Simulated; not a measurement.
# Electronic density of states of amorphous (GeTe)₁₈(Sb₂Te₃)₇

Amorphous (GeTe)₁₈(Sb₂Te₃)₇. The cell has 71 atoms. It was melted and quenched with a machine-learned potential, then relaxed with the functional used here. Computed with PBE (a plane-wave cutoff of 420 eV and the Γ point alone). The curves show what each element contributes.

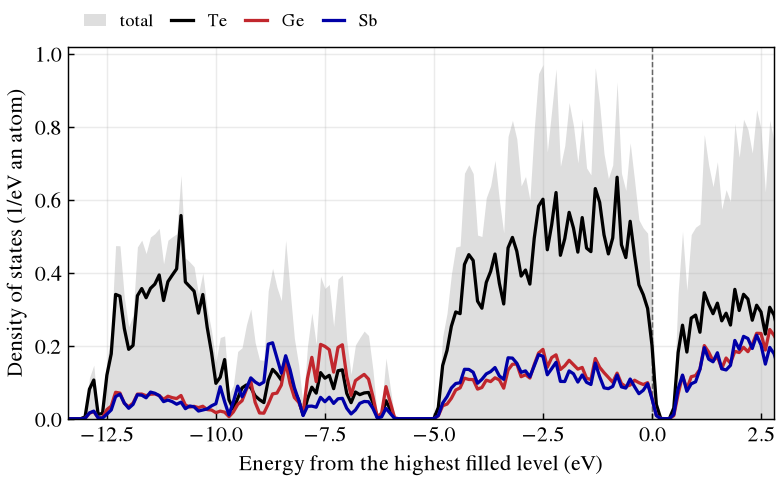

The gap between the highest filled and the lowest empty level is 0.6 eV. Only the Γ point was run; other k-points may narrow this a little. The uppermost 1.5 eV of filled states are mostly Te p (about 70 %). In the first eV above the gap, Te p has the largest share (about 45 %). PBE as a rule gives too small a gap. Spin–orbit coupling is left out. Another cell of the same composition would give somewhat different levels, above all at the edges of the gap, where single levels can stand apart from the rest.

Cost of the run (SCF and DOS, PBE+D3(BJ), Ge18Sb14Te39, 71 atoms, k-mesh 1×1×1, cutoff 420 eV): 30 s of wall time on 4 threads of Intel Xeon Platinum 8559C (Emerald Rapids), shared host.
